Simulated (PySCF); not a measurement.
```xyz
5
charge 0, multiplicity 1
Si   -0.8155   -0.3041    0.3067
F     0.6167   -0.0090    0.9290
H    -0.6954   -1.4566   -0.6063
H    -1.2963    0.9246   -0.3532
Cl   -2.0990   -0.7879    1.8108
```

What structure does this define?

The molecule is ClFH₂Si. The point group is Cs. Coordination: 1 Si tetrahedral.

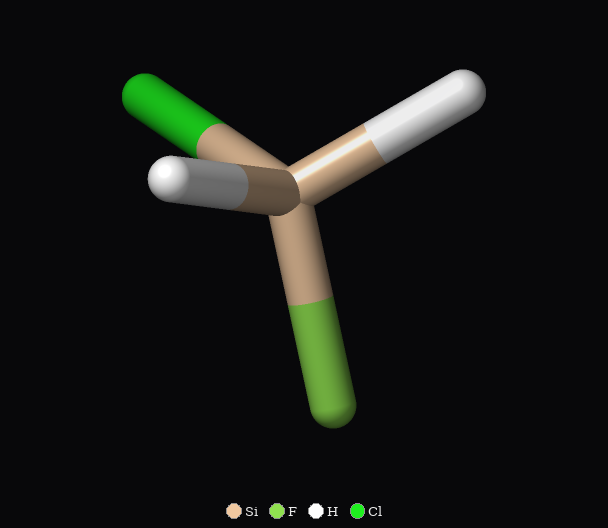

Figure made from data computed with PySCF.

Run time: the PBE-D4/def2-TZVPP run behind this (5 atoms in its input) needed 4.5 s of wall time on 4 threads of Arm Neoverse V2. The host was shared with other jobs.
